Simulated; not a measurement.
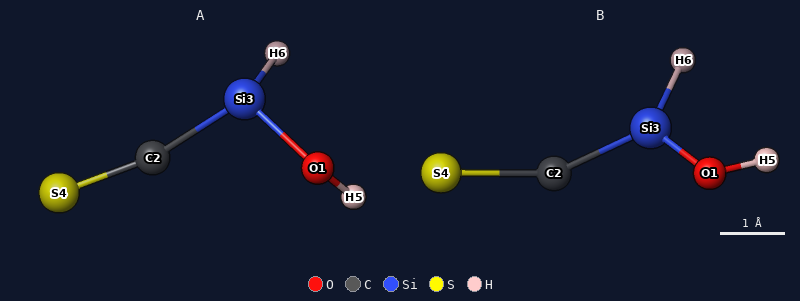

Two geometries of CH2OSSi, drawn at one scale. One is the start of a relaxation, the other its converged end. A ball-and-stick model, seen at a tilt.

Level of theory: RKS PBE-D4/def2-SVP. (force threshold 0.03 eV/Å; at most 250 steps)

Q: Which of the two is the end point?

A: Structure A is the relaxed one. The largest move after the best rigid fit is that of H5, 0.64 Å. Largest moves by element: H 0.64 Å, Si 0.51 Å, S 0.47 Å, C 0.35 Å, O 0.23 Å. Some distances before and after: Si3–H5 1.916 → 2.288 Å, O1–Si3 1.340 → 1.693 Å, C2–S4 1.800 → 1.565 Å, Si3–H6 1.420 → 1.518 Å. Bond angles that change, for instance: Si3–C2–S4 138.1° → 159.1°, O1–Si3–C2 123.9° → 110.2°, C2–Si3–H6 111.9° → 101.9°. The energy falls by 4.327 eV in 11 accepted moves (13 points after the start). The largest force component goes from 21 to 0.0045 eV/Å. The line search rejected the trial steps at points 5, 12 of the run, counted from 0. The run took 19 s on 2 threads of Arm Neoverse V2, with other jobs on the host.
